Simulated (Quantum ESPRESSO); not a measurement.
# Nb (Im-3m): from the cell to the phonon bands, part 2 of 3

How does Nb (Im-3m) vibrate, and is this structure a minimum?

Quantum ESPRESSO 7.5; DFT PBEsol, scalar-relativistic, plane waves, PseudoDojo norm-conserving pseudopotentials.

So far. Step 2 (A first look): No gap opens on this mesh, so smearing is kept; the start stands at -7.9 GPa. Step 4 (Self-consistent run for the response): The cell stands at -0.036 GPa, close enough for phonons. The relaxed cell has a = 3.273 Å (conventional setting).

The database entry behind the starting cell differs from later determinations by our own check (about 0.8 % long, hydrogen-cycled sample), so it need not match the best structure at ambient conditions.

### Step 7. Linear response on the mesh

Linear response treats each wavevector in the unit cell, with no supercell; the 4×4×4 mesh fixes the range of the force constants to be had. The change of the potential is kept for the electron-phonon matrix elements.

Contents of ph.in:

```
phonons
&INPUTPH
  prefix          = 'x'
  outdir          = './tmp'
  fildyn          = 'x.dyn'
  tr2_ph          = 1.0d-18
  alpha_mix(1)    = 0.4
  nmix_ph         = 8
  ldisp           = .true.
  nq1             = 4
  nq2             = 4
  nq3             = 4
  electron_phonon = 'interpolated'
  fildvscf        = 'dvscf'
  el_ph_sigma     = 0.005
  el_ph_nsigma    = 10
/
```

Started as:

```console
> OMP_NUM_THREADS=1 mpirun -n 4 ph.x -nk 4 -in ph.in > ph.out
```

Numbers of over 12 decimals in the logs are rounded to 6 here.

The program printed:

```text
[banners, grids, parts of the stress and lines that vanish by symmetry left out]
[banner, memory and clock lines left out]
Program PHONON v.7.5

     ./tmp/x.save/

     IMPORTANT: XC functional enforced from input :
     Exchange-correlation= PBESOL
                           (   1   4  10   8   0   0   0)
     Any further DFT definition will be discarded
     Please, verify this is what you really want

     G-vector sticks info

     Reading collected, re-writing distributed wavefunctions in ./tmp/

     Dynamical matrices for ( 4, 4, 4)  uniform grid of q-points
     (   8 q-points):
       N         xq(1)         xq(2)         xq(3)
       1   0.000000000   0.000000000   0.000000000
       2   0.216506351   0.216506351   0.000000000
[...]
Number and degeneracy of irreps per q-point
       N         xq(1)         xq(2)         xq(3)   N irreps
       1   0.000000000   0.000000000   0.000000000       1
        3
       2   0.216506351   0.216506351   0.000000000       3
     No degeneracy
[...]
No degeneracy
[...]
No degeneracy
[...]
3
[...]
1   2
       7  -0.866025404  -0.216506351  -0.216506351       3
     No degeneracy
       8  -0.866025404  -0.866025404  -0.866025404       1
        3

     Saving dvscf to file. Distribute only q points, not irreducible representations.

     Calculation of q =    0.0000000   0.0000000   0.0000000

     phonons

     bravais-lattice index     =            0
     lattice parameter (alat)  =       5.3562  a.u.
     unit-cell volume          =     118.2906 (a.u.)^3
     number of atoms/cell      =            1
     number of atomic types    =            1
     kinetic-energy cut-off    =      82.0000  Ry
     charge density cut-off    =     328.0000  Ry
     convergence threshold     =      1.0E-18
     beta                      =       0.4000
     number of iterations used =            8
     Exchange-correlation= PBESOL
                           (   1   4  10   8   0   0   0)

     celldm(1)=    5.35621  celldm(2)=    0.00000  celldm(3)=    0.00000
     celldm(4)=    0.00000  celldm(5)=    0.00000  celldm(6)=    0.00000

     crystal axes: (cart. coord. in units of alat)
               a(1) = ( -0.5774  0.5774  0.5774 )
               a(2) = (  0.5774 -0.5774  0.5774 )
               a(3) = (  0.5774  0.5774 -0.5774 )

     reciprocal axes: (cart. coord. in units 2 pi/alat)
               b(1) = (  0.0000  0.8660  0.8660 )
               b(2) = (  0.8660  0.0000  0.8660 )
               b(3) = (  0.8660  0.8660  0.0000 )

     Atoms inside the unit cell:

     Cartesian axes

     site n.  atom      mass           positions (alat units)
        1  Nb     92.9064   tau(    1) = (    0.00000    0.00000    0.00000  )

     Computing dynamical matrix for
                    q = (   0.0000000   0.0000000   0.0000000 )

     49 Sym.Ops. (with q -> -q+G )

     G cutoff =  238.3575  (  11849 G-vectors)     FFT grid: ( 32, 32, 32)

     number of k points=   145  Marzari-Vanderbilt smearing, width (Ry)=  0.0200

     PseudoPot. # 1 for Nb read from file:
     ./pseudo/Nb.upf
     Pseudo is Norm-conserving + core correction, Zval = 13.0

     Mode symmetry, O_h (m-3m)  point group:

     Atomic displacements:
     There are    1 irreducible representations

     Representation     1      3 modes -  To be done

     Alpha used in Ewald sum =   2.8000

     Representation #   1 modes #   1   2   3

     Self-consistent Calculation
      iter #   1   av.it.:   7.3
      thresh= 1.000E-02 alpha_mix =  0.400 |ddv_scf|^2 =  2.650E-06
      iter #   2   av.it.:  10.7
      thresh= 1.628E-04 alpha_mix =  0.400 |ddv_scf|^2 =  2.906E-07
[...]
End of self-consistent calculation

     Convergence has been achieved

     Number of q in the star =    1
     List of q in the star:
[...]
Diagonalizing the dynamical matrix

     q = (    0.000000000   0.000000000   0.000000000 )

 **************************************************************************
     freq (    1) =      -0.203972 [THz] =      -6.803785 [cm-1]
     freq (    2) =      -0.203972 [THz] =      -6.803785 [cm-1]
     freq (    3) =      -0.203972 [THz] =      -6.803785 [cm-1]
 **************************************************************************

     Mode symmetry, O_h (m-3m)  point group:

     freq (   1-   3) =         -6.8  [cm-1]   --> T_1u G_15  G_4- I
     Electron-phonon interaction  ...

     [... narrower broadenings left out ...]
     Gaussian Broadening:   0.020 Ry, ngauss=   0
     DOS =  9.773231 states/spin/Ry/Unit Cell at Ef= 18.440747 eV
     lambda(    1)=  0.0000   gamma=    0.00 GHz
     lambda(    2)=  0.0000   gamma=    0.00 GHz
     lambda(    3)=  0.0000   gamma=    0.00 GHz
     [... wider broadenings left out ...]

     Number of q in the star =    1
     List of q in the star:
[...]
Calculation of q =    0.2165064   0.2165064   0.0000000
     [... set-up and bands at k+q left out ...]

     Mode symmetry, C_2v (mm2)  point group:

     Atomic displacements:
     There are    3 irreducible representations

     Representation     1      1 modes -  To be done

[...]
Message from routine init_vloc:
     Interpolation table for Vloc re-allocated

     Alpha used in Ewald sum =   2.8000

     Representation #   1 mode #   1

     Self-consistent Calculation

[...]
[... iterations left out ...]
[...]
End of self-consistent calculation

     Convergence has been achieved

     Representation #   2 mode #   2

[...]
[... iterations left out ...]
[...]
Convergence has been achieved

[...]
Convergence has been achieved

[...]
Diagonalizing the dynamical matrix

     q = (    0.216506351   0.216506351   0.000000000 )

[...]
freq (    1) =       2.084979 [THz] =      69.547414 [cm-1]
     freq (    2) =       2.856904 [THz] =      95.296058 [cm-1]
     freq (    3) =       4.156228 [THz] =     138.636855 [cm-1]
[...]
Mode symmetry, C_2v (mm2)  point group:

     freq (   1-   1) =         69.5  [cm-1]   --> B_2  D_4  S_4
     freq (   2-   2) =         95.3  [cm-1]   --> B_1  D_3  S_3
     freq (   3-   3) =        138.6  [cm-1]   --> A_1  D_1  S_1
     Electron-phonon interaction  ...

     [... narrower broadenings left out ...]
     Gaussian Broadening:   0.020 Ry, ngauss=   0
     DOS =  9.773231 states/spin/Ry/Unit Cell at Ef= 18.440747 eV
     lambda(    1)=  0.5920   gamma=   24.02 GHz
     lambda(    2)=  0.2517   gamma=   19.17 GHz
     lambda(    3)=  0.3845   gamma=   61.99 GHz
     [... wider broadenings left out ...]

[...]
[... set-up and bands at k+q left out ...]

     Mode symmetry, D_2h (mmm)  point group:

[...]
Convergence has been achieved

[...]
Convergence has been achieved

[...]
Convergence has been achieved

[...]
q = (   -0.433012702  -0.433012702   0.000000000 )

[...]
freq (    1) =       4.102938 [THz] =     136.859267 [cm-1]
     freq (    2) =       5.061512 [THz] =     168.833854 [cm-1]
     freq (    3) =       5.429594 [THz] =     181.111774 [cm-1]
[...]
Mode symmetry, D_2h (mmm)  point group:

     freq (   1-   1) =        136.9  [cm-1]   --> B_2u
     freq (   2-   2) =        168.8  [cm-1]   --> B_1u
     freq (   3-   3) =        181.1  [cm-1]   --> B_3u
[...]
lambda(    1)=  0.4079   gamma=   64.08 GHz
     lambda(    2)=  0.2782   gamma=   66.52 GHz
     lambda(    3)=  0.6750   gamma=  185.71 GHz
[...]
Mode symmetry, C_s (m)     point group:

[...]
Convergence has been achieved

[...]
Convergence has been achieved

[...]
Convergence has been achieved

[...]
q = (    0.433012702   0.216506351   0.216506351 )

[...]
freq (    1) =       3.647027 [THz] =     121.651741 [cm-1]
     freq (    2) =       3.728505 [THz] =     124.369551 [cm-1]
     freq (    3) =       6.028690 [THz] =     201.095469 [cm-1]
[...]
Mode symmetry, C_s (m)     point group:

     freq (   1-   1) =        121.7  [cm-1]   --> A''
     freq (   2-   2) =        124.4  [cm-1]   --> A'
     freq (   3-   3) =        201.1  [cm-1]   --> A'
[...]
lambda(    1)=  0.5802   gamma=   72.02 GHz
     lambda(    2)=  0.4456   gamma=   57.81 GHz
     lambda(    3)=  0.1678   gamma=   56.93 GHz
[...]
Mode symmetry, T_d (-43m)  point group:

[...]
Representation #   1 modes #   1   2   3

[...]
Convergence has been achieved

[...]
q = (    0.433012702   0.433012702   0.433012702 )

[...]
freq (    1) =       5.011187 [THz] =     167.155216 [cm-1]
     freq (    2) =       5.011187 [THz] =     167.155216 [cm-1]
     freq (    3) =       5.011187 [THz] =     167.155216 [cm-1]
[...]
Mode symmetry, T_d (-43m)  point group:

     freq (   1-   3) =        167.2  [cm-1]   --> T_2  G_15 P_4
[...]
lambda(    1)=  0.3540   gamma=   82.98 GHz
     lambda(    2)=  0.3579   gamma=   83.88 GHz
     lambda(    3)=  0.3601   gamma=   84.40 GHz
[...]
Mode symmetry, C_4v (4mm)  point group:

[...]
Convergence has been achieved

     Representation #   2 modes #   2   3

[...]
Convergence has been achieved

[...]
q = (    0.000000000   0.000000000   0.433012702 )

[...]
freq (    1) =       3.181620 [THz] =     106.127427 [cm-1]
     freq (    2) =       3.181620 [THz] =     106.127427 [cm-1]
     freq (    3) =       5.992661 [THz] =     199.893668 [cm-1]
[...]
Mode symmetry, C_4v (4mm)  point group:

     freq (   1-   2) =        106.1  [cm-1]   --> E    G_5 D_5
     freq (   3-   3) =        199.9  [cm-1]   --> A_1  G_1 D_1
[...]
lambda(    1)=  0.6709   gamma=   63.38 GHz
     lambda(    2)=  0.6651   gamma=   62.83 GHz
     lambda(    3)=  0.2160   gamma=   72.41 GHz
[...]
Calculation of q =   -0.8660254  -0.2165064  -0.2165064
     [... set-up and bands at k+q left out ...]

     Mode symmetry, C_2v (mm2)  point group:

     Atomic displacements:
     There are    3 irreducible representations

[...]
Representation     3      1 modes -  To be done

     Alpha used in Ewald sum =   2.8000

[...]
Convergence has been achieved

     Representation #   2 mode #   2

[...]
Convergence has been achieved

     Representation #   3 mode #   3

     Self-consistent Calculation

[...]
[... iterations left out ...]
[...]
End of self-consistent calculation

     Convergence has been achieved

[...]
Diagonalizing the dynamical matrix

     q = (   -0.866025404  -0.216506351  -0.216506351 )

[...]
freq (    1) =       3.654725 [THz] =     121.908498 [cm-1]
     freq (    2) =       5.718745 [THz] =     190.756806 [cm-1]
     freq (    3) =       5.732752 [THz] =     191.224008 [cm-1]
[...]
Mode symmetry, C_2v (mm2)  point group:

     freq (   1-   1) =        121.9  [cm-1]   --> A_1  D_1  S_1
     freq (   2-   2) =        190.8  [cm-1]   --> B_2  D_4  S_4
     freq (   3-   3) =        191.2  [cm-1]   --> B_1  D_3  S_3
     Electron-phonon interaction  ...

     [... narrower broadenings left out ...]
     Gaussian Broadening:   0.020 Ry, ngauss=   0
     DOS =  9.773231 states/spin/Ry/Unit Cell at Ef= 18.440747 eV
     lambda(    1)=  0.7475   gamma=   93.18 GHz
     lambda(    2)=  0.3362   gamma=  102.62 GHz
     lambda(    3)=  0.1305   gamma=   40.04 GHz
     [... wider broadenings left out ...]

[...]
Calculation of q =   -0.8660254  -0.8660254  -0.8660254
     [... set-up and bands at k+q left out ...]

     Mode symmetry, O_h (m-3m)  point group:

     Atomic displacements:
     There are    1 irreducible representations

     Representation     1      3 modes -  To be done

     Message from routine init_vloc:
     Interpolation table for Vloc re-allocated

     Alpha used in Ewald sum =   2.8000

     Representation #   1 modes #   1   2   3

     Self-consistent Calculation

      iter #   1   av.it.:   7.9
      thresh= 1.000E-02 alpha_mix =  0.400 |ddv_scf|^2 =  1.769E-05

      [... iterations left out ...]
      iter #  10   av.it.:  11.3
      thresh= 1.080E-10 alpha_mix =  0.400 |ddv_scf|^2 =  3.804E-22

     End of self-consistent calculation

     Convergence has been achieved

     Number of q in the star =    1
     List of q in the star:
          1  -0.866025404  -0.866025404  -0.866025404

     Diagonalizing the dynamical matrix

     q = (   -0.866025404  -0.866025404  -0.866025404 )

 **************************************************************************
     freq (    1) =       6.473846 [THz] =     215.944255 [cm-1]
     freq (    2) =       6.473846 [THz] =     215.944255 [cm-1]
     freq (    3) =       6.473846 [THz] =     215.944255 [cm-1]
 **************************************************************************

     Mode symmetry, O_h (m-3m)  point group:

     freq (   1-   3) =        215.9  [cm-1]   --> T_1u G_15  G_4-
     Electron-phonon interaction  ...

     [... narrower broadenings left out ...]
     Gaussian Broadening:   0.020 Ry, ngauss=   0
     DOS =  9.773231 states/spin/Ry/Unit Cell at Ef= 18.440747 eV
     lambda(    1)=  0.1296   gamma=   50.69 GHz
     lambda(    2)=  0.1296   gamma=   50.68 GHz
     lambda(    3)=  0.1284   gamma=   50.23 GHz
     [... wider broadenings left out ...]

     Number of q in the star =    1
     List of q in the star:
          1  -0.866025404  -0.866025404  -0.866025404


[key lines of the parts left out:]
the Fermi energy is    18.4196 ev
```

The job ended after 44 min (4 MPI ranks of Arm Neoverse V1, shared host).

This step gave:

```yaml
largest_acoustic_frequency_at_the_zone_centre_before_the_sum_rule: -6.8 cm⁻¹
lowest_mode_on_the_q_mesh_acoustic_ones_at_the_zone_centre_apart: 69.55 cm⁻¹
```

Frequencies (cm⁻¹) at each irreducible wavevector; negative means imaginary. Frequencies by wavevector:

| q (fractions) | star | mode 1 | mode 2 | mode 3 |
| --- | --- | --- | --- | --- |
| 0 0 0 | 1 | -6.8 | -6.8 | -6.8 |
| 0 0 0.25 | 12 | 69.55 | 95.3 | 138.6 |
| 0 0 -0.5 | 6 | 136.9 | 168.8 | 181.1 |
| 0 0.25 0.25 | 24 | 121.7 | 124.4 | 201.1 |
| 0.25 0.25 0.25 | 2 | 167.2 | 167.2 | 167.2 |
| 0.25 0.25 -0.25 | 6 | 106.1 | 106.1 | 199.9 |
| 0.25 -0.5 -0.5 | 12 | 121.9 | 190.8 | 191.2 |
| -0.5 -0.5 -0.5 | 1 | 215.9 | 215.9 | 215.9 |

Couplings of single modes at a Gaussian broadening of 0.02 Ry, as ph.x prints them; it sets λ to zero for modes under 20 cm⁻¹. Mode couplings:

| q (fractions) | mode | frequency (cm⁻¹) | λ | linewidth γ (GHz) |
| --- | --- | --- | --- | --- |
| 0 0 0.25 | 1 | 69.55 | 0.592 | 24.02 |
| 0 0 0.25 | 2 | 95.3 | 0.2517 | 19.17 |
| 0 0 0.25 | 3 | 138.6 | 0.3845 | 61.99 |
| 0 0 -0.5 | 1 | 136.9 | 0.4079 | 64.08 |
| 0 0 -0.5 | 2 | 168.8 | 0.2782 | 66.52 |
| 0 0 -0.5 | 3 | 181.1 | 0.675 | 185.7 |
| 0 0.25 0.25 | 1 | 121.7 | 0.5802 | 72.02 |
| 0 0.25 0.25 | 2 | 124.4 | 0.4456 | 57.81 |
| 0 0.25 0.25 | 3 | 201.1 | 0.1678 | 56.93 |
| 0.25 0.25 0.25 | 1 | 167.2 | 0.354 | 82.98 |
| 0.25 0.25 0.25 | 2 | 167.2 | 0.3579 | 83.88 |
| 0.25 0.25 0.25 | 3 | 167.2 | 0.3601 | 84.4 |
| 0.25 0.25 -0.25 | 1 | 106.1 | 0.6709 | 63.38 |
| 0.25 0.25 -0.25 | 2 | 106.1 | 0.6651 | 62.83 |
| 0.25 0.25 -0.25 | 3 | 199.9 | 0.216 | 72.41 |
| 0.25 -0.5 -0.5 | 1 | 121.9 | 0.7475 | 93.18 |
| 0.25 -0.5 -0.5 | 2 | 190.8 | 0.3362 | 102.6 |
| 0.25 -0.5 -0.5 | 3 | 191.2 | 0.1305 | 40.04 |
| -0.5 -0.5 -0.5 | 1 | 215.9 | 0.1296 | 50.69 |
| -0.5 -0.5 -0.5 | 2 | 215.9 | 0.1296 | 50.68 |
| -0.5 -0.5 -0.5 | 3 | 215.9 | 0.1284 | 50.23 |

The acoustic modes at Γ come out as far as 6.8 cm⁻¹ from zero, where they should vanish, a small numerical error.

### Step 8. Fourier transform to real space

The dynamical matrices of the mesh are Fourier-transformed to force constants in real space.

Contents of q2r.in:

```
&INPUT
  fildyn = 'x.dyn'
  zasr   = 'crystal'
  flfrc  = 'x.fc'
  la2F   = .true.
/
```

Started as:

```console
> q2r.x < q2r.in > q2r.out
```

The program printed:

```text
[banners, grids, parts of the stress and lines that vanish by symmetry left out]
[banner, memory and clock lines left out]
Program Q2R v.7.5

  reading grid info from file x.dyn0

  reading force constants from file x.dyn1
  Dielectric Tensor not found
  nqs=            1
 q=   0.00000000  0.00000000  0.00000000
  reading force constants from file x.dyn2
  nqs=           12
 q=   0.21650635  0.21650635 -0.00000000
[...]
reading force constants from file x.dyn7
  nqs=           12
[...]
q=  -0.21650635  0.21650635  0.86602540
  reading force constants from file x.dyn8
  nqs=            1
 q=  -0.86602540 -0.86602540 -0.86602540

      q-space grid ok, #points =   64

      fft-check success (sum of imaginary terms < 10^-12)

   Preparing gamma for a2F

 Broadening =      0.005
      q-space grid ok, #points =   64

      fft-check success (sum of imaginary terms < 10^-12)

 Broadening =      0.010
[...]
Broadening =      0.045
      q-space grid ok, #points =   64

      fft-check success (sum of imaginary terms < 10^-12)

 Broadening =      0.050
      q-space grid ok, #points =   64

      fft-check success (sum of imaginary terms < 10^-12)
```

Run time: 0.5 s. Hardware: 1 thread.

### Step 9. Dispersion

From the force constants any wavevector is cheap; points of the mesh come back as solved, but for the sum rule and, in polar crystals, the LO-TO term at Γ; the rest is interpolation.

Contents of matdyn.in:

```
&INPUT
  asr              = 'crystal'
  flfrc            = 'x.fc'
  flfrq            = 'x.freq'
  flvec            = 'x.modes'
  q_in_band_form   = .true.
  q_in_cryst_coord = .true.
/
8
  0.0000000   0.0000000   0.0000000  12  ! GAMMA
  0.5000000  -0.5000000   0.5000000  12  ! H
 -0.0000000  -0.0000000   0.5000000  12  ! N
  0.0000000   0.0000000   0.0000000  12  ! GAMMA
  0.2500000   0.2500000   0.2500000  12  ! P
  0.5000000  -0.5000000   0.5000000   1  ! H
  0.2500000   0.2500000   0.2500000  12  ! P
 -0.0000000  -0.0000000   0.5000000   1  ! N
```

Started as:

```console
> matdyn.x -in matdyn.in > matdyn.out
```

The program printed:

```text
[banner, memory and clock lines left out]
Program MATDYN v.7.5

 mass for atomic type   1 not given; uses mass from file x.fc
 Norm of the difference between old and new effective charges:    0.000000

 Norm of the difference between old and new force-constants:   7.0475e-05

     Message from routine matdyn:
     Z* not found in file x.fc, TO-LO splitting at q=0 will be absent!
     Message from routine matdyn:
     Z* not found in file x.fc, TO-LO splitting at q=0 will be absent!

Note: The following floating-point exceptions are signalling: IEEE_UNDERFLOW_FLAG
```

It took 0.47 s on 1 thread.

Numbers from this step:

```
lowest frequency on the path : -40.56 cm⁻¹
```

Matdyn.x, sum rule crystal. The phonon branches at the labelled points (cm⁻¹):

| point | branch 1 | branch 2 | branch 3 |
| --- | --- | --- | --- |
| Γ | 0 | 0 | 0 |
| H | 216 | 216 | 216 |
| N | 137 | 169 | 181 |
| Γ | 0 | 0 | 0 |
| P | 167 | 167 | 167 |
| H | 216 | 216 | 216 |
| jump to P | 167 | 167 | 167 |
| N | 137 | 169 | 181 |

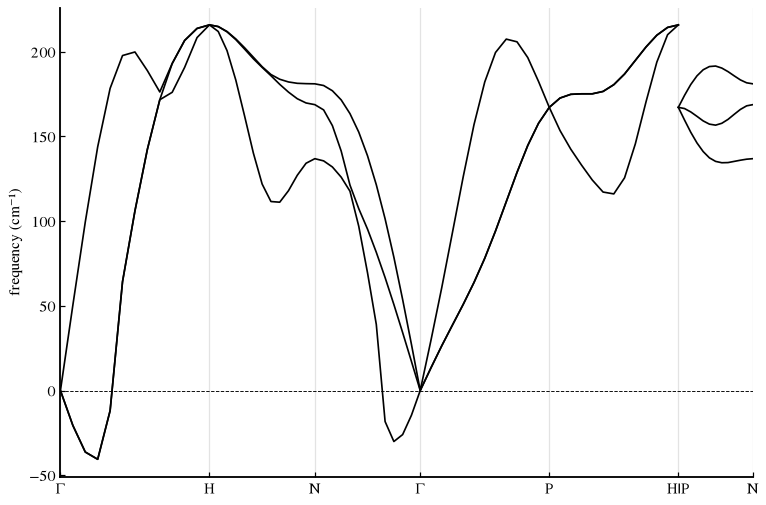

Phonon branches along the path.

Lowest modes at the softest wavevector of the mesh; phase exp(i q.(R + tau)). Modes at q = (0.000, 0.000, 0.250):

| mode | frequency (cm⁻¹) |
| --- | --- |
| 1 | 69.5 |
| 2 | 95.3 |
| 3 | 138.6 |

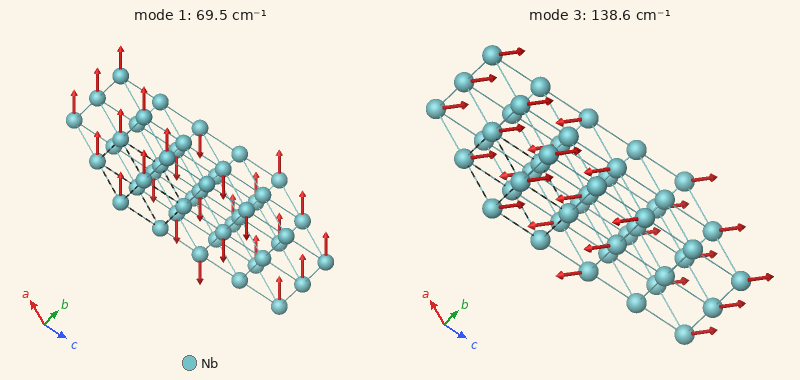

Displacement patterns of modes 1 and 3 at q = (0.000, 0.000, 0.250); arrows are exaggerated. 2×2×4 cells are drawn. The axes are those of the cell as run, not the conventional ones. Some periodic images of atoms are drawn too.

Force constants by pair (phonopy on the run's constants); pairs near half the supercell's span include their periodic images. Pair force constants, by row:

| atom | neighbour | distance (Å) | third of the trace (eV/Å²) | along the pair's line (eV/Å²) |
| --- | --- | --- | --- | --- |
| Nb1 | itself | 0 | 7.671 | – |
| Nb1 | Nb | 2.834 | -0.8327 | -2.064 |
| Nb1 | Nb | 3.273 | -0.2575 | -0.8826 |
| Nb1 | Nb | 4.629 | 0.04 | -0.2972 |
| Nb1 | Nb | 5.427 | -0.0543 | -0.3434 |
| Nb1 | Nb | 5.669 | 0.138 | 0.8514 |
| Nb1 | Nb | 6.546 | 0.2014 | 0.8055 |
| Nb1 | Nb | 7.318 | 0.0338 | 0.0565 |

Mode patterns, pair constants, displacements and means over the zone were worked out by phonopy from the force constants of q2r.x.

The path dips to 41i cm⁻¹ between the solved wavevectors, whose modes are all real, so the dip may come from the interpolation.

[end of part 2 of 3]

[Host names and launcher messages were left out of these logs when they were recorded.]

[Logs are printed without paths, hosts, clocks, repeated set-up lines and the standing remarks that a program may print on its own settings, such as how far it seeks lower states.]

[Hosts, paths, dates, database ids (printed as entryN), source tags and the programs' standing remarks are cut or masked in the printed files.]
